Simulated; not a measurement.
# Se on Al(100): change of the work function, part 2 of 6

Wanted: Δφ(θ) for Se/Al(100), starting from the hollow site.

Plane-wave DFT, PBE-D3(BJ), built-in PAW.

So far, work function, upper face (eV): step 2 (the clean slab) 4.33.

### 3. Adsorbate added, k-mesh 4×4×1, coverage 0.111 ML

System of this step: Se/Al(100). The cell holds 37 atoms: 36 Al and 1 Se. Cell: a = 8.591 Å, b = 8.591 Å, c = 25.664 Å, α = 90.0°, β = 90.0°, γ = 90.0°. Vacuum lies along c.

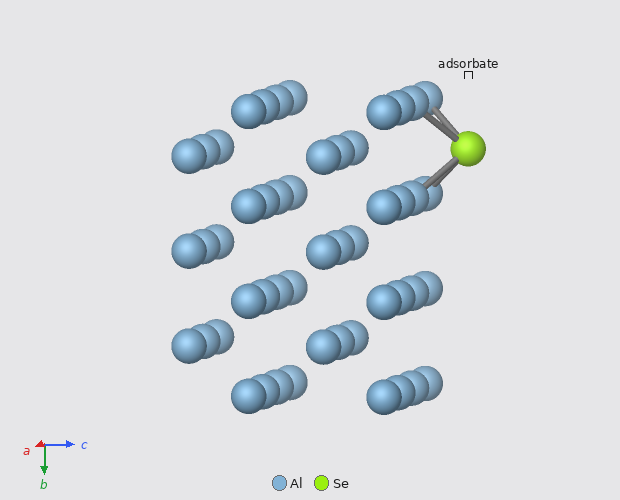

The cell of this step (aluminium light blue, selenium green). Bonds to atoms that aren't drawn are left out. Some periodic images of atoms are drawn too.

The clean slab as it ended is repeated in the plane and the adsorbate is set on one face; the cell's size fixes the coverage, and the k-mesh shrinks with it to keep the sampling density about even. Adsorbate and upper layers relax, since the dipole depends on the height.

input.yaml

```yaml
crystal:
  lattice:
    - [8.5913473914, 0.0, 0.0]
    - [0.0, 8.5913473914, 0.0]
    - [0.0, 0.0, 25.6640007616]
  atoms:
    - { symbol: Al, position: [0.1666666667, 0.1666666667, 0.3506857751] }
    - { symbol: Al, position: [0.0, 0.0, 0.4295900745] }
    - { symbol: Al, position: [0.1666666667, 0.1666666667, 0.5102724076] }
    - { symbol: Al, position: [0.0, 0.0, 0.5901847195] }
    - { symbol: Al, position: [0.1666666667, 0.5, 0.3506857751] }
    - { symbol: Al, position: [0.0, 0.3333333333, 0.4295900745] }
    - { symbol: Al, position: [0.1666666667, 0.5, 0.5102724076] }
    - { symbol: Al, position: [0.0, 0.3333333333, 0.5901847195] }
    - { symbol: Al, position: [0.1666666667, 0.8333333333, 0.3506857751] }
    - { symbol: Al, position: [0.0, 0.6666666667, 0.4295900745] }
    - { symbol: Al, position: [0.1666666667, 0.8333333333, 0.5102724076] }
    - { symbol: Al, position: [0.0, 0.6666666667, 0.5901847195] }
    - { symbol: Al, position: [0.5, 0.1666666667, 0.3506857751] }
    - { symbol: Al, position: [0.3333333333, 0.0, 0.4295900745] }
    - { symbol: Al, position: [0.5, 0.1666666667, 0.5102724076] }
    - { symbol: Al, position: [0.3333333333, 0.0, 0.5901847195] }
    - { symbol: Al, position: [0.5, 0.5, 0.3506857751] }
    - { symbol: Al, position: [0.3333333333, 0.3333333333, 0.4295900745] }
    - { symbol: Al, position: [0.5, 0.5, 0.5102724076] }
    - { symbol: Al, position: [0.3333333333, 0.3333333333, 0.5901847195] }
    - { symbol: Al, position: [0.5, 0.8333333333, 0.3506857751] }
    - { symbol: Al, position: [0.3333333333, 0.6666666667, 0.4295900745] }
    - { symbol: Al, position: [0.5, 0.8333333333, 0.5102724076] }
    - { symbol: Al, position: [0.3333333333, 0.6666666667, 0.5901847195] }
    - { symbol: Al, position: [0.8333333333, 0.1666666667, 0.3506857751] }
    - { symbol: Al, position: [0.6666666667, 0.0, 0.4295900745] }
    - { symbol: Al, position: [0.8333333333, 0.1666666667, 0.5102724076] }
    - { symbol: Al, position: [0.6666666667, 0.0, 0.5901847195] }
    - { symbol: Al, position: [0.8333333333, 0.5, 0.3506857751] }
    - { symbol: Al, position: [0.6666666667, 0.3333333333, 0.4295900745] }
    - { symbol: Al, position: [0.8333333333, 0.5, 0.5102724076] }
    - { symbol: Al, position: [0.6666666667, 0.3333333333, 0.5901847195] }
    - { symbol: Al, position: [0.8333333333, 0.8333333333, 0.3506857751] }
    - { symbol: Al, position: [0.6666666667, 0.6666666667, 0.4295900745] }
    - { symbol: Al, position: [0.8333333333, 0.8333333333, 0.5102724076] }
    - { symbol: Al, position: [0.6666666667, 0.6666666667, 0.5901847195] }
    - { symbol: Se, position: [0.1666666667, 0.1666666667, 0.6493142249] }
kpoints:
  mp_grid: { grid: [4, 4, 1] }
hamiltonian:
  xc: pbe
  dispersion: d3bj
scf:
  occupations: { method: fermi_dirac, width: 0.1 }
  convergence: { dr2_threshold: 1.0e-08 }
efield:
  axis: 3
  dipole_correction: true
  ramp_position: 0.97
  ramp_width: 0.06
relax:
  f_tol: 0.02
  max_steps: 60
  constraints:
    - { sites: [0, 1, 4, 5, 8, 9, 12, 13, 16, 17, 20, 21, 24, 25, 28, 29, 32, 33] }
output:
  bader: true
  write_potential: true
  write_density: true
  volumetric_format: npy
```

On the command line:

```console
> dft run input.yaml --threads 4 --pin off --max-ram 6144MiB --backend cpu --events-out ev --progress --plain --runs-dir out
```

Numbers of over 12 decimals in the logs are rounded to 6 here.

The log of the run:

```text
[...]
Crystal: 37 atoms, lattice volume = 1894.292 Å³
Basis set: ecut = 420 eV, 37085 PW (Γ), exchange–correlation on 120×120×360 points (8 copies of the dense FFT grid, shifted against one another)
Bands: 99, of which v1, the nominal top of the filled ones, is band 62 counted from 1 (61 counted from 0)
Symmetry: 8 space group operations
[...]
k-points: 6 of 16
[...]
SCF iter   1: F=—  HF=-24820.983575 eV  |F-HF|=—  |Δ(HF+E_count)|=         —  Δρ=1.71e-3  dr2=9.52e-1  ethr=1.77e-3  p=-0.056 e·Å  D=-5.36e-3 V/Å  ΔV_dip=0.14 eV  dr2_dipole=1.80e-1  V_vac-E_F(+/−)=4.30/4.16 eV  ⟨swp⟩=9.5  Hψ=3437  notcnv=0  defer=9
[...]
SCF iter   8: F=-24820.926860 eV  HF=-24820.926860 eV  |F-HF|=1.42e-8  |Δ(HF+E_count)|=   7.02e-8  Δρ=2.60e-7  dr2=2.72e-9  ethr=8.06e-12  p=0.016 e·Å  D=1.51e-3 V/Å  ΔV_dip=-0.04 eV  dr2_dipole=1.09e-10  V_vac-E_F(+/−)=4.26/4.30 eV  ⟨swp⟩=10.5  Hψ=4003  notcnv=0
SCF 1 converged in 8 iterations: F = -24820.926860 eV  dr2 = 2.72e-9
[...]
relax step   1: F+E_penalty+E_count = -24820.92685987 eV  Δ(F+E_penalty+E_count) = +0.000e0 eV  max|allowed force component| = 1.378e0 eV/Å  Δτ_max = 0.0000 Å  (8 SCF iters, accepted)
[...]
SCF iter   9: F=-24821.248708 eV  HF=-24821.248708 eV  |F-HF|=1.30e-8  |Δ(HF+E_count)|=   2.91e-8  Δρ=1.62e-7  dr2=4.67e-10  ethr=8.06e-12  p=-0.023 e·Å  D=-2.19e-3 V/Å  ΔV_dip=0.06 eV  dr2_dipole=3.47e-12  V_vac-E_F(+/−)=4.39/4.34 eV  ⟨swp⟩=9.7  Hψ=3521  notcnv=0
SCF 2 converged in 9 iterations: F = -24821.248708 eV  dr2 = 4.67e-10
relax step   2: F+E_penalty+E_count = -24821.24870796 eV  Δ(F+E_penalty+E_count) = -3.218e-1 eV  max|allowed force component| = 1.593e-1 eV/Å  Δτ_max = 0.1929 Å  (9 SCF iters, accepted)
SCF iter   1: F=—  HF=-24821.260896 eV  |F-HF|=—  |Δ(HF+E_count)|=         —  Δρ=5.83e-4  dr2=3.67e-2  ethr=2.61e-4  p=-0.023 e·Å  D=-2.19e-3 V/Å  ΔV_dip=0.06 eV  dr2_dipole=3.64e-3  V_vac-E_F(+/−)=4.38/4.33 eV  ⟨swp⟩=2.0  Hψ=1271  notcnv=0  defer=25
[...]
SCF iter   7: F=-24821.258653 eV  HF=-24821.258653 eV  |F-HF|=1.64e-8  |Δ(HF+E_count)|=   1.30e-7  Δρ=3.05e-7  dr2=2.83e-9  ethr=8.06e-12  p=-0.028 e·Å  D=-2.63e-3 V/Å  ΔV_dip=0.07 eV  dr2_dipole=3.60e-11  V_vac-E_F(+/−)=4.40/4.33 eV  ⟨swp⟩=10.7  Hψ=3853  notcnv=0
SCF 3 converged in 7 iterations: F = -24821.258653 eV  dr2 = 2.83e-9
relax step   3: F+E_penalty+E_count = -24821.25865259 eV  Δ(F+E_penalty+E_count) = -9.945e-3 eV  max|allowed force component| = 3.215e-2 eV/Å  Δτ_max = 0.0562 Å  (7 SCF iters, accepted)
SCF iter   1: F=—  HF=-24821.257258 eV  |F-HF|=—  |Δ(HF+E_count)|=         —  Δρ=6.54e-5  dr2=2.57e-4  ethr=3.41e-6  p=-0.028 e·Å  D=-2.63e-3 V/Å  ΔV_dip=0.07 eV  dr2_dipole=3.17e-6  V_vac-E_F(+/−)=4.40/4.33 eV  ⟨swp⟩=2.0  Hψ=1180  notcnv=0  defer=25
[...]
SCF iter   6: F=-24821.258877 eV  HF=-24821.258877 eV  |F-HF|=6.76e-9  |Δ(HF+E_count)|=   4.23e-8  Δρ=2.10e-7  dr2=2.20e-9  ethr=8.06e-12  p=-0.027 e·Å  D=-2.58e-3 V/Å  ΔV_dip=0.07 eV  dr2_dipole=4.91e-13  V_vac-E_F(+/−)=4.40/4.33 eV  ⟨swp⟩=10.0  Hψ=3646  notcnv=0
SCF 4 converged in 6 iterations: F = -24821.258877 eV  dr2 = 2.20e-9
relax step   4: F+E_penalty+E_count = -24821.25887749 eV  Δ(F+E_penalty+E_count) = -2.249e-4 eV  max|allowed force component| = 6.743e-3 eV/Å  Δτ_max = 0.0078 Å  (6 SCF iters, accepted)
NSCF: frozen V_eff on 6 k-points
the band table was solved once a step of the walk had ended and its energy, with any forces and stress, was formed, with the checks that follow a solve (3732 applications of the Hamiltonian). They found nothing against the state; the energy, forces and stress were not computed again (output.eigenvalues in the input reference)
[...]
SCF converged after 6 iterations
Free energy (F): -24821.258877 eV
[...]
Internal energy: -24820.832800 eV  (E = F + TS)
E sigma→0 (E₀):  -24821.045839 eV
Entropy (-TS):   -0.426078 eV (-11.516 meV/atom)
Fermi energy:    -0.285653 eV
Dipole field:    D = -0.002579 V/Å  (p = -0.026994 e·Å, saw-weighted, corrected)
Work function:   Φ+ = 4.3951 eV   Φ− = 4.3290 eV
[...]
--- Forces (eV/Å), atoms counted from 1 ---
  atom   1  Al    -0.00000000     0.00000000    -0.07477174
  atom   2  Al    -0.00862386    -0.00862386     0.04659975
  atom   3  Al    -0.00000000     0.00000000    -0.00316092
  atom   4  Al    -0.00057594    -0.00057594     0.00013864
  atom   5  Al     0.00000000    -0.00413454    -0.01222246
  atom   6  Al    -0.00862386     0.00862386     0.04659975
  atom   7  Al     0.00000000    -0.00088069    -0.00117594
  atom   8  Al    -0.00057594     0.00057594     0.00013864
  atom   9  Al     0.00000000     0.00413454    -0.01222246
  atom  10  Al     0.08116530     0.00000000    -0.05090914
  atom  11  Al     0.00000000     0.00088069    -0.00117594
  atom  12  Al     0.00079581     0.00000000     0.00032660
  atom  13  Al    -0.00413454     0.00000000    -0.01222246
  atom  14  Al     0.00862386    -0.00862386     0.04659975
  atom  15  Al    -0.00088069     0.00000000    -0.00117594
  atom  16  Al     0.00057594    -0.00057594     0.00013864
  atom  17  Al    -0.03162328    -0.03162328     0.05244350
  atom  18  Al     0.00862386     0.00862386     0.04659975
  atom  19  Al    -0.00022117    -0.00022117    -0.00260362
  atom  20  Al     0.00057594     0.00057594     0.00013864
  atom  21  Al    -0.03162328     0.03162328     0.05244350
  atom  22  Al    -0.08116530     0.00000000    -0.05090914
  atom  23  Al    -0.00022117     0.00022117    -0.00260362
  atom  24  Al    -0.00079581     0.00000000     0.00032660
  atom  25  Al     0.00413454     0.00000000    -0.01222246
  atom  26  Al     0.00000000     0.08116530    -0.05090914
  atom  27  Al     0.00088069     0.00000000    -0.00117594
  atom  28  Al     0.00000000     0.00079581     0.00032660
  atom  29  Al     0.03162328    -0.03162328     0.05244350
  atom  30  Al     0.00000000    -0.08116530    -0.05090914
  atom  31  Al     0.00022117    -0.00022117    -0.00260362
  atom  32  Al     0.00000000    -0.00079581     0.00032660
  atom  33  Al     0.03162328     0.03162328     0.05244350
  atom  34  Al    -0.00000000     0.00000000    -0.05920650
  atom  35  Al     0.00022117     0.00022117    -0.00260362
  atom  36  Al     0.00000000     0.00000000     0.00000207
  atom  37  Se     0.00000000     0.00000000     0.00674306
  max |Σ_I F_I| component: 4.68e-6 eV/Å
--- Band table (eV; the first three rows and the last of 6) ---
  k-point 0: bands = [... 58 lower, -0.5730, -0.5474, -0.5474, -0.5360, -0.4610, -0.3917, -0.3750, -0.3750, ... 33 higher]
  k-point 1: bands = [... 58 lower, -0.8834, -0.7777, -0.4963, -0.0653, -0.0634, -0.0208, 0.0778, 0.0933, ... 33 higher]
  k-point 2: bands = [... 58 lower, -0.8757, -0.8628, -0.6407, -0.1071, 0.0100, 0.0733, 0.4390, 0.4417, ... 33 higher]
  k-point 5: bands = [... 58 lower, -0.6508, -0.0436, 0.0090, 0.1545, 0.2124, 0.2428, 0.2428, 0.2533, ... 33 higher]
--- Relaxed structure (4 steps of the walk, 4 accepted, 0 SCFs on fresh bases) ---
  F+E_penalty+E_count = -24821.25887749 eV   max|allowed force component| = 6.743e-3 eV/Å
  atoms:
    - { symbol: Al, position: [0.166667, 0.166667, 0.350686] }
    - { symbol: Al, position: [1.6666659794015235e-11, 1.6666659794015235e-11, 0.429590] }
    - { symbol: Al, position: [0.166667, 0.166667, 0.506264] }
    - { symbol: Al, position: [-0.00426814, -0.00426814, 0.583977] }
    - { symbol: Al, position: [0.166667, 0.500000, 0.350686] }
    - { symbol: Al, position: [1.6666659794015235e-11, 0.333333, 0.429590] }
    - { symbol: Al, position: [0.166667, 0.499606, 0.507748] }
    - { symbol: Al, position: [-0.00426814, 0.337601, 0.583977] }
    - { symbol: Al, position: [0.166667, 0.833333, 0.350686] }
    - { symbol: Al, position: [1.6666659794015235e-11, 0.666667, 0.429590] }
    - { symbol: Al, position: [0.166667, 0.833727, 0.507748] }
    - { symbol: Al, position: [-0.000861277, 0.666667, 0.585574] }
    - { symbol: Al, position: [0.500000, 0.166667, 0.350686] }
    - { symbol: Al, position: [0.333333, 1.6666659794015235e-11, 0.429590] }
    - { symbol: Al, position: [0.499606, 0.166667, 0.507748] }
    - { symbol: Al, position: [0.337601, -0.00426814, 0.583977] }
    - { symbol: Al, position: [0.500000, 0.500000, 0.350686] }
    - { symbol: Al, position: [0.333333, 0.333333, 0.429590] }
    - { symbol: Al, position: [0.501853, 0.501853, 0.505157] }
    - { symbol: Al, position: [0.337601, 0.337601, 0.583977] }
    - { symbol: Al, position: [0.500000, 0.833333, 0.350686] }
    - { symbol: Al, position: [0.333333, 0.666667, 0.429590] }
    - { symbol: Al, position: [0.501853, 0.831481, 0.505157] }
    - { symbol: Al, position: [0.334195, 0.666667, 0.585574] }
    - { symbol: Al, position: [0.833333, 0.166667, 0.350686] }
    - { symbol: Al, position: [0.666667, 1.6666659794015235e-11, 0.429590] }
    - { symbol: Al, position: [0.833727, 0.166667, 0.507748] }
    - { symbol: Al, position: [0.666667, -0.000861277, 0.585574] }
    - { symbol: Al, position: [0.833333, 0.500000, 0.350686] }
    - { symbol: Al, position: [0.666667, 0.333333, 0.429590] }
    - { symbol: Al, position: [0.831481, 0.501853, 0.505157] }
    - { symbol: Al, position: [0.666667, 0.334195, 0.585574] }
    - { symbol: Al, position: [0.833333, 0.833333, 0.350686] }
    - { symbol: Al, position: [0.666667, 0.666667, 0.429590] }
    - { symbol: Al, position: [0.831481, 0.831481, 0.505157] }
    - { symbol: Al, position: [0.666667, 0.666667, 0.584530] }
    - { symbol: Se, position: [0.166667, 0.166667, 0.648196] }
--- Bader charges: 37 sites ---
  site symbol  charge [e]  shift [e]
     0     Al      0.0041     0.0000
     1     Al     -0.0242     0.0000
     2     Al     -0.0055     0.0000
     3     Al      0.2867     0.0005
     4     Al      0.0197     0.0000
     5     Al     -0.0242     0.0000
     6     Al      0.0465     0.0001
     7     Al      0.2867     0.0005
     8     Al      0.0197     0.0000
     9     Al     -0.0182     0.0000
    10     Al      0.0466     0.0001
    11     Al      0.0391     0.0000
    12     Al      0.0197     0.0000
    13     Al     -0.0242     0.0000
    14     Al      0.0466     0.0001
    15     Al      0.2867     0.0005
    16     Al      0.0159     0.0000
    17     Al     -0.0242     0.0000
    18     Al     -0.0212     0.0000
    19     Al      0.2867     0.0005
    20     Al      0.0159     0.0000
    21     Al     -0.0182     0.0000
    22     Al     -0.0212     0.0000
    23     Al      0.0391     0.0000
    24     Al      0.0197     0.0000
    25     Al     -0.0182     0.0000
    26     Al      0.0465     0.0001
    27     Al      0.0391     0.0000
    28     Al      0.0158     0.0000
    29     Al     -0.0182     0.0000
    30     Al     -0.0212     0.0000
    31     Al      0.0391     0.0000
    32     Al      0.0159     0.0000
    33     Al     -0.0025     0.0000
    34     Al     -0.0211     0.0000
    35     Al      0.0054     0.0000
    36     Se     -1.3793     0.0021
  estimated error of the sums over rays = 5.2e-4 e
```

Elapsed: 6.3 min, on 4 threads of Arm Neoverse N1, shared host; peak memory 3.6 GiB.

Step by step:

```tsv
step	energy less that of the first step (eV)	largest force component (eV/Å)
1	0.0000	1.3784
2	-0.3218	0.1593
3	-0.3318	0.0321
4	-0.3320	0.0067
```

Forces are held to the 8 operations that the run works with; a distortion that breaks them can't arise in this run.

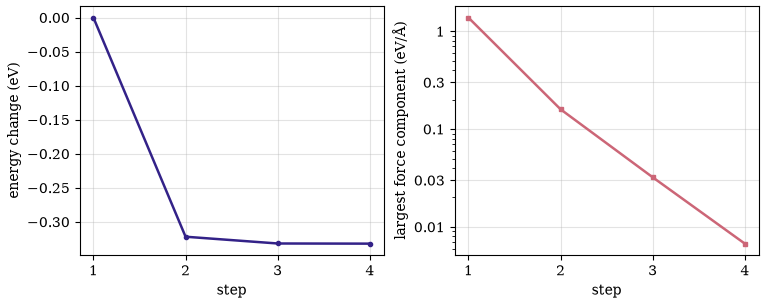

Energy and largest force along the relaxation.

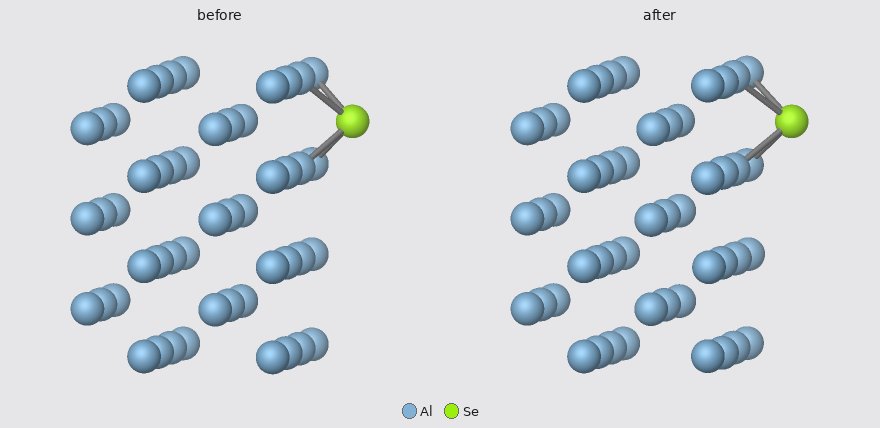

The structure before and after the relaxation, drawn at the same scale. Bonds to atoms that aren't drawn are left out.

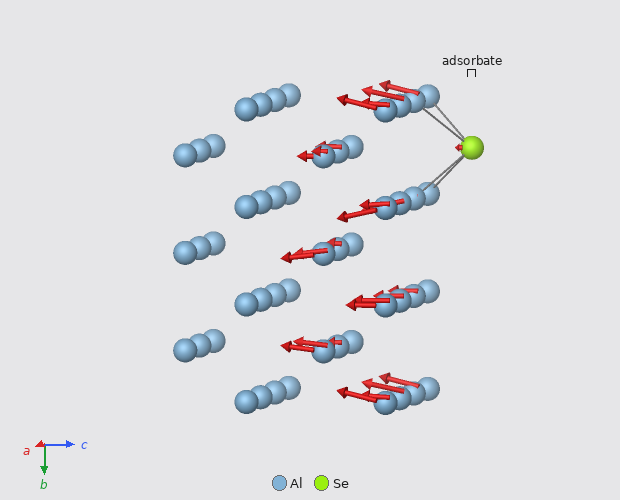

Displacements in the relaxation, exaggerated; the longest in the cell stands for 0.17 Å. Bonds to atoms that aren't drawn are left out. Some periodic images of atoms are drawn too.

The atoms that moved most (Å):

```tsv
atom	dx	dy	dz	length
Al4	-0.037	-0.037	-0.159	0.168
Al8	-0.037	0.037	-0.159	0.168
Al16	0.037	-0.037	-0.159	0.168
Al20	0.037	0.037	-0.159	0.168
Al36	0.000	0.000	-0.145	0.145
Al31	-0.016	0.016	-0.131	0.133
Al19	0.016	0.016	-0.131	0.133
Al23	0.016	-0.016	-0.131	0.133
```

Final coordinates:

```xyz
37
Lattice="8.5913 0.0000 0.0000 0.0000 8.5913 0.0000 0.0000 0.0000 25.6640" Properties=species:S:1:pos:R:3
Al    1.4319    1.4319    9.0000
Al    0.0000    0.0000   11.0250
Al    1.4319    1.4319   12.9928
Al   -0.0367   -0.0367   14.9872
Al    1.4319    4.2957    9.0000
Al    0.0000    2.8638   11.0250
Al    1.4319    4.2923   13.0308
Al   -0.0367    2.9005   14.9872
Al    1.4319    7.1595    9.0000
Al    0.0000    5.7276   11.0250
Al    1.4319    7.1628   13.0308
Al   -0.0074    5.7276   15.0282
Al    4.2957    1.4319    9.0000
Al    2.8638    0.0000   11.0250
Al    4.2923    1.4319   13.0308
Al    2.9005   -0.0367   14.9872
Al    4.2957    4.2957    9.0000
Al    2.8638    2.8638   11.0250
Al    4.3116    4.3116   12.9643
Al    2.9005    2.9005   14.9872
Al    4.2957    7.1595    9.0000
Al    2.8638    5.7276   11.0250
Al    4.3116    7.1435   12.9643
Al    2.8712    5.7276   15.0282
Al    7.1595    1.4319    9.0000
Al    5.7276    0.0000   11.0250
Al    7.1628    1.4319   13.0308
Al    5.7276   -0.0074   15.0282
Al    7.1595    4.2957    9.0000
Al    5.7276    2.8638   11.0250
Al    7.1435    4.3116   12.9643
Al    5.7276    2.8712   15.0282
Al    7.1595    7.1595    9.0000
Al    5.7276    5.7276   11.0250
Al    7.1435    7.1435   12.9643
Al    5.7276    5.7276   15.0014
Se    1.4319    1.4319   16.6353
```

Numbers from this step:

```
energy at zero smearing        : -24821.0458 eV
work function, upper face      : 4.395 eV
work function, lower face      : 4.329 eV
dipole along the normal        : -0.02699 e·Å
step between the vacuum levels : 0.06618 eV
```

Running mean over 2.025 Å of the planar mean; the ramp of the sawtooth is left out. Table of electron's electrostatic potential energy less the Fermi level by z:

```tsv
z (Å)	electron's electrostatic potential energy less the Fermi level (eV)
4	4.33
6	4.26
8	-0.497
10	-4.55
12	-4.76
14	-4.63
16	-1.29
18	3.99
20	4.39
22	4.40
```

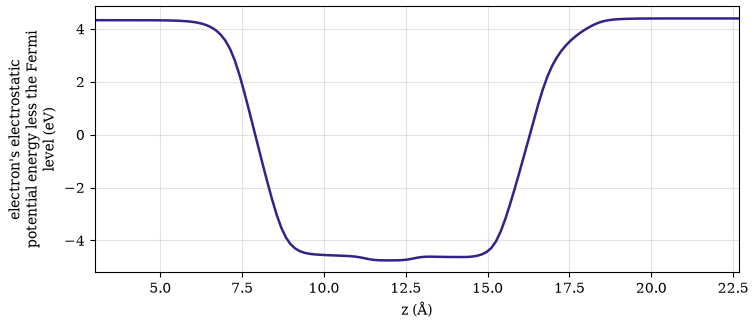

Electron's electrostatic potential energy less the Fermi level, plotted against z.

The relaxation took 4 steps and lowered the energy by 0.33 eV; the largest force on the free atoms ends at 0.0067 eV/Å.

The covered face has 4.40 eV, +0.07 eV against the clean one; the bare back face has moved by -0.01 eV, a measure of how thin the slab is.

(Continued in part 3 of 6.)

[Logs are printed without paths, hosts, clocks, repeated set-up lines and the standing remarks that a program may print on its own settings, such as how far it seeks lower states.]

[Hosts, paths, dates, database ids (printed as entryN), source tags and the programs' standing remarks are cut or masked in the printed files.]

[Maps of the electrostatic potential energy from the program leave out the sawtooth potential of an applied field or a dipole correction, so their vacuum need not be flat; planar profiles and work functions include it.]
